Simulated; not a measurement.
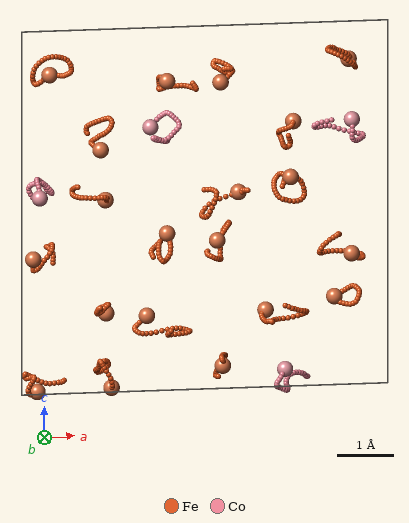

First-principles dynamics of an amorphous cell of composition Fe₅Co (24 atoms in the cell), 198 fs long. Dots mark each atom's position at evenly spaced times, in the colour of its element; spheres stand at the starting positions. Seen along the b axis in the simulation cell.

All numbers below come from DFT PBE, scalar-relativistic, plane waves, PAW. Settings: plane-wave cutoff 420 eV; k-point mesh 1 × 1 × 1; Fermi-Dirac smearing 0.226 eV; set temperature 2620 K; time step 3 fs.

Q: Describe the motion.

A: In the second half of the run the atoms are, in the root-mean-square, this far from where they began (common drift taken out): Fe 0.50 Å, Co 0.44 Å. Against the typical shortest distance between atoms in the first frame, about 2.3 Å these are large excursions, but over 198 fs one can't yet tell strong vibration from the start of diffusion.

Limits of the set-up: the k-point mesh may be coarse for a cell with partly filled bands; the periodic images lie only 6.5 Å apart, so the values are limited by the cell's size; an element that often carries a moment was run without spin polarisation.

The run took 9.3 min on 2 threads of Intel(R) Xeon(R) Processor @ 2.50GHz (Skylake/Cascade Lake), on a shared host, peak memory 0.73 GiB.
